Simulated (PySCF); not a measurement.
Run report: C6H4F2, geometry relaxation

C6H4F2 (1,2-difluorobenzene), computed with PBE0-D3(BJ)/def2-SVP geometry optimisation, gas phase (PySCF 2.14.0).

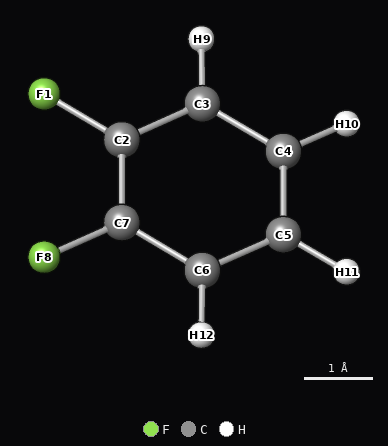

**Figure 1.** The structure as given in the input (ball-and-stick view, seen at a tilt; atoms are numbered from 1 in the order of the input). Bond lengths as drawn: C–C 1.39 to 1.40 Å, C–F 1.34 Å and C–H 1.09 Å.

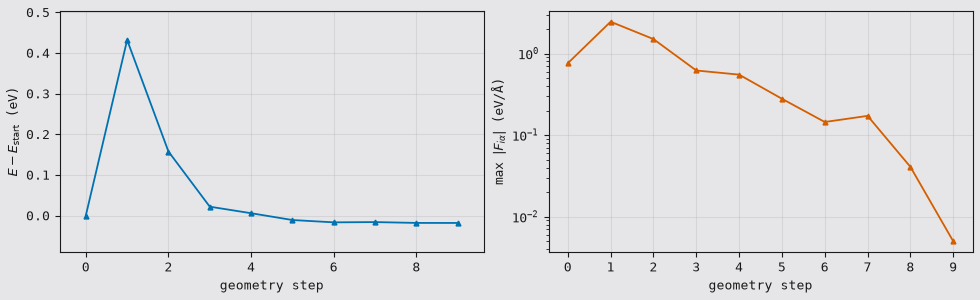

**Figure 2.** Progress of the relaxation, step by step (steps are counted from 0).

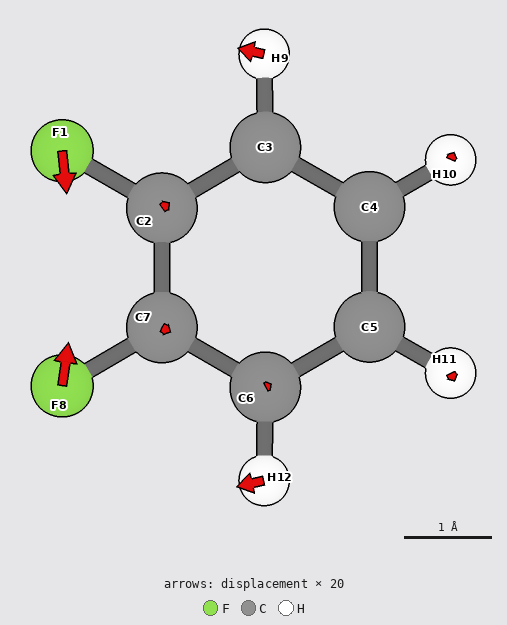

**Figure 3.** The starting structure with the displacements as red arrows, magnified 20 times (ball-and-stick view, seen on its broad side). The two geometries are laid on each other by the best rigid fit. The largest moves after the best rigid fit, 0.026 Å, are those of F1 and F8. Largest moves by element: F 0.026 Å, H 0.017 Å, C 0.006 Å. Distances before and after: C7–F8 1.340 → 1.327 Å, C2–C7 1.390 → 1.396 Å, C3–H9 1.085 → 1.092 Å, C4–C5 1.398 → 1.393 Å. After 9 geometry steps the energy has fallen by 0.018 eV. The largest force component goes from 0.76 to 0.005 eV/Å. (Atoms are counted from 1 in the order of the input.)

These pictures come from the run below.

## Input file
```
{"job": {"xc": "PBE0", "basis": "def2-SVP", "d3": "d3bj", "grid": 1, "kind": "geom"}, "charge": 0, "multiplicity": 1}
F      1.744499    -2.056312    -0.027229
C      0.872603    -1.038581    -0.013560
C     -0.491973    -1.309743     0.017916
C     -1.404156    -0.252428     0.032247
C     -0.945924     1.068371     0.015012
C      0.424899     1.333031    -0.016565
C      1.328152     0.274484    -0.030690
F      2.642837     0.533039    -0.061001
H     -0.834666    -2.339595     0.031029
H     -2.472211    -0.456899     0.056842
H     -1.657713     1.890798     0.026204
H      0.793652     2.353834    -0.030206
```

The first line tells a small driver script what to run in PySCF; the rest is the geometry in Å.

Command:
```bash
OMP_NUM_THREADS=1 python <driver script> task.json out
```

## The program's output
```
step   0  E = -429.94619190  max force = 0.014760
step   1  E = -429.93032044  max force = 0.047697
step   2  E = -429.94040327  max force = 0.029211
step   3  E = -429.94538838  max force = 0.012042
step   4  E = -429.94597999  max force = 0.010713
step   5  E = -429.94659577  max force = 0.005421
step   6  E = -429.94680522  max force = 0.002814
step   7  E = -429.94678230  max force = 0.003345
step   8  E = -429.94685664  max force = 0.000793
step   9  E = -429.94685999  max force = 0.000097
optimisation converged
```

## Trajectory as extended XYZ (Å, eV, eV/Å), 10 frames, from step=0 to step=9
```
12
Properties=species:S:1:pos:R:3:forces:R:3 step=0 energy=-11699.43180
F     1.7445   -2.0563   -0.0272   -0.2306   0.5264   0.0032
C     0.8726   -1.0386   -0.0136    0.0736  -0.7590   0.0020
C    -0.4920   -1.3097    0.0179   -0.0444   0.4637  -0.0004
C    -1.4042   -0.2524    0.0323    0.3048   0.1516  -0.0081
C    -0.9459    1.0684    0.0150    0.1443  -0.3135  -0.0001
C     0.4249    1.3330   -0.0166   -0.3208  -0.3385   0.0087
C     1.3281    0.2745   -0.0307    0.5285   0.5507  -0.0133
F     2.6428    0.5330   -0.0610   -0.4928  -0.2649   0.0063
H    -0.8347   -2.3396    0.0310    0.0505  -0.2444   0.0009
H    -2.4722   -0.4569    0.0568   -0.1349  -0.0628   0.0038
H    -1.6577    1.8908    0.0262   -0.0677   0.1314   0.0014
H     0.7936    2.3538   -0.0302    0.1896   0.1593  -0.0046
12
Properties=species:S:1:pos:R:3:forces:R:3 step=1 energy=-11698.99991
F    -1.6606    2.1388   -0.0121    0.9962   0.8168  -0.0260
C    -0.7298    1.1760   -0.0098   -2.4527  -0.3739   0.0340
C     0.6395    1.2955   -0.0170    1.6464  -0.1813  -0.0124
C     1.4175    0.1188   -0.0076    0.3366  -0.5120   0.0008
C     0.8428   -1.1503    0.0097   -0.4128  -0.0774   0.0090
C    -0.5296   -1.2385    0.0163   -1.0670   1.0362   0.0015
C    -1.3225   -0.0857    0.0064    1.7473  -2.1054  -0.0082
F    -2.6078   -0.3658    0.0092   -0.9025   1.2273   0.0032
H     1.2177    2.2324   -0.0316   -0.7172   0.0165   0.0088
H     2.5147    0.1073   -0.0136   -0.1542   0.6662  -0.0044
H     1.3678   -2.1021    0.0197    0.6430   0.1614  -0.0072
H    -1.1497   -2.1264    0.0306    0.3370  -0.6744   0.0008
12
Properties=species:S:1:pos:R:3:forces:R:3 step=2 energy=-11699.27428
F    -1.5534    2.1959   -0.0133    0.3304   0.0415  -0.0153
C    -0.7374    1.1355   -0.0095   -1.5021   0.6579   0.0195
C     0.6326    1.2806   -0.0169    1.3280  -0.5850  -0.0073
C     1.4253    0.1236   -0.0077    0.0037  -0.5688   0.0027
C     0.8351   -1.1404    0.0097   -0.4096  -0.4119   0.0123
C    -0.5474   -1.2661    0.0166   -0.6755   1.0425  -0.0016
C    -1.3481   -0.1186    0.0068    1.1134  -1.2439  -0.0133
F    -2.6537   -0.3272    0.0093   -0.2934   0.8062   0.0066
H     1.1703    2.2356   -0.0314   -0.6143   0.1121   0.0069
H     2.5202    0.1414   -0.0139   -0.1183   0.4351  -0.0021
H     1.3902   -2.0778    0.0193    0.4578   0.1456  -0.0062
H    -1.1338   -2.1825    0.0311    0.3798  -0.4313  -0.0021
12
Properties=species:S:1:pos:R:3:forces:R:3 step=3 energy=-11699.40993
F    -1.5243    2.2373   -0.0189    0.2418  -0.3260   0.0038
C    -0.7618    1.1440   -0.0094    0.2827   0.0395  -0.0060
C     0.6227    1.2236   -0.0160    0.0693   0.3304  -0.0060
C     1.4175    0.0808   -0.0067    0.1773  -0.2681   0.0037
C     0.8470   -1.1925    0.0100   -0.6192   0.5060  -0.0047
C    -0.5530   -1.2665    0.0162   -0.2165  -0.3377   0.0067
C    -1.3438   -0.1175    0.0065   -0.0785  -0.0715   0.0053
F    -2.6710   -0.1812    0.0130    0.0252  -0.3095   0.0026
H     1.0779    2.2100   -0.0293    0.0829   0.2051  -0.0019
H     2.5022    0.1863   -0.0127    0.0841   0.0657  -0.0003
H     1.4644   -2.0963    0.0178   -0.1228   0.0961  -0.0013
H    -1.0778   -2.2282    0.0293    0.0738   0.0699  -0.0018
12
Properties=species:S:1:pos:R:3:forces:R:3 step=4 energy=-11699.42603
F    -1.5058    2.2108   -0.0197   -0.0376  -0.0238   0.0031
C    -0.7371    1.1297   -0.0095    0.3485  -0.0682  -0.0069
C     0.6484    1.2447   -0.0164   -0.2221   0.1091   0.0000
C     1.4277    0.0908   -0.0066   -0.2731   0.0256   0.0010
C     0.8021   -1.1550    0.0095    0.4944  -0.5250   0.0032
C    -0.5840   -1.2993    0.0168    0.2726   0.5109  -0.0069
C    -1.3322   -0.1326    0.0069   -0.5509   0.0439   0.0078
F    -2.6589   -0.1886    0.0142   -0.1328  -0.0510  -0.0014
H     1.0843    2.2446   -0.0294    0.0392   0.0256  -0.0009
H     2.5156    0.1781   -0.0120   -0.0040  -0.0934   0.0010
H     1.4244   -2.0518    0.0168    0.0104  -0.0646   0.0008
H    -1.0846   -2.2714    0.0295    0.0553   0.1108  -0.0009
12
Properties=species:S:1:pos:R:3:forces:R:3 step=5 energy=-11699.44278
F    -1.4930    2.2146   -0.0190   -0.1684   0.1157  -0.0014
C    -0.7392    1.1243   -0.0097   -0.0903   0.1783  -0.0014
C     0.6444    1.2472   -0.0166   -0.0434  -0.2788   0.0035
C     1.4225    0.0885   -0.0067    0.1363   0.0758  -0.0024
C     0.8191   -1.1670    0.0096    0.0617   0.0943  -0.0003
C    -0.5690   -1.2690    0.0165   -0.1937  -0.2025   0.0027
C    -1.3577   -0.1293    0.0071    0.2283   0.0932  -0.0019
F    -2.6835   -0.2195    0.0138    0.1454   0.0779  -0.0007
H     1.0892    2.2462   -0.0297   -0.0686  -0.0700   0.0010
H     2.5113    0.1732   -0.0120   -0.0002  -0.0045  -0.0001
H     1.4277   -2.0729    0.0171    0.0051  -0.0042   0.0001
H    -1.0717   -2.2364    0.0294   -0.0121  -0.0753   0.0010
12
Properties=species:S:1:pos:R:3:forces:R:3 step=6 energy=-11699.44849
F    -1.5122    2.2193   -0.0187    0.0781  -0.0268  -0.0010
C    -0.7453    1.1346   -0.0097   -0.0253  -0.0672   0.0019
C     0.6383    1.2363   -0.0165    0.0877   0.1447  -0.0025
C     1.4293    0.0868   -0.0067   -0.1280  -0.0460   0.0005
C     0.8235   -1.1684    0.0097   -0.0270   0.0134   0.0004
C    -0.5685   -1.2723    0.0166   -0.0326  -0.0017   0.0005
C    -1.3492   -0.1237    0.0070    0.0325  -0.0461  -0.0005
F    -2.6743   -0.2057    0.0134    0.0243  -0.0127   0.0012
H     1.0832    2.2327   -0.0295    0.0013   0.0304  -0.0003
H     2.5177    0.1752   -0.0122   -0.0160   0.0164  -0.0001
H     1.4321   -2.0749    0.0173   -0.0076  -0.0008   0.0000
H    -1.0746   -2.2398    0.0295    0.0126  -0.0037  -0.0001
12
Properties=species:S:1:pos:R:3:forces:R:3 step=7 energy=-11699.44786
F    -1.5078    2.2194   -0.0189   -0.0074  -0.0492   0.0004
C    -0.7414    1.1348   -0.0097    0.0469   0.0250  -0.0008
C     0.6411    1.2466   -0.0166   -0.0641  -0.0958   0.0008
C     1.4166    0.0873   -0.0067    0.1720  -0.0070  -0.0005
C     0.8203   -1.1725    0.0097   -0.0664   0.0620  -0.0006
C    -0.5707   -1.2812    0.0166    0.0582   0.0739  -0.0006
C    -1.3405   -0.1260    0.0069   -0.1128  -0.0298   0.0011
F    -2.6653   -0.2023    0.0135   -0.0667  -0.0161   0.0009
H     1.0857    2.2433   -0.0296    0.0176  -0.0052  -0.0001
H     2.5045    0.1749   -0.0121    0.0235  -0.0041   0.0000
H     1.4345   -2.0754    0.0173    0.0017   0.0189  -0.0002
H    -1.0769   -2.2489    0.0295   -0.0025   0.0274  -0.0002
12
Properties=species:S:1:pos:R:3:forces:R:3 step=8 energy=-11699.44988
F    -1.5062    2.2177   -0.0189   -0.0138  -0.0046  -0.0001
C    -0.7420    1.1323   -0.0097    0.0295   0.0091  -0.0006
C     0.6413    1.2427   -0.0165   -0.0327  -0.0241  -0.0001
C     1.4228    0.0874   -0.0067    0.0408   0.0047  -0.0002
C     0.8200   -1.1687    0.0097   -0.0060   0.0015  -0.0002
C    -0.5708   -1.2770    0.0166    0.0168   0.0123   0.0002
C    -1.3461   -0.1263    0.0070   -0.0381   0.0050   0.0004
F    -2.6713   -0.2048    0.0136   -0.0045  -0.0054   0.0005
H     1.0845    2.2403   -0.0295    0.0040  -0.0013  -0.0001
H     2.5110    0.1748   -0.0121    0.0047  -0.0038   0.0000
H     1.4317   -2.0730    0.0172   -0.0004   0.0010   0.0000
H    -1.0749   -2.2454    0.0294   -0.0002   0.0056   0.0000
12
Properties=species:S:1:pos:R:3:forces:R:3 step=9 energy=-11699.44997
F    -1.5071    2.2177   -0.0189    0.0017  -0.0014  -0.0004
C    -0.7425    1.1324   -0.0097   -0.0004  -0.0039   0.0001
C     0.6408    1.2415   -0.0165    0.0043   0.0038  -0.0004
C     1.4246    0.0873   -0.0067   -0.0014  -0.0026  -0.0003
C     0.8206   -1.1683    0.0097   -0.0039   0.0050   0.0001
C    -0.5703   -1.2754    0.0166   -0.0022   0.0012   0.0003
C    -1.3475   -0.1258    0.0070   -0.0007  -0.0039   0.0001
F    -2.6725   -0.2058    0.0135    0.0030  -0.0009   0.0006
H     1.0843    2.2390   -0.0295   -0.0004   0.0009   0.0000
H     2.5128    0.1747   -0.0121   -0.0010   0.0015   0.0000
H     1.4311   -2.0735    0.0172    0.0002   0.0009   0.0000
H    -1.0744   -2.2437    0.0294    0.0007  -0.0007   0.0000
```

## Results in brief

| quantity | value |
| --- | --- |
| outcome | converged |
| total energy | −429.946860 hartree |
| dipole moment | 2.27 D |
| point group | C2v |
| hardware | 1 CPU thread, shared host |
| wall time | 52 s |
| peak memory | 0.53 GiB |
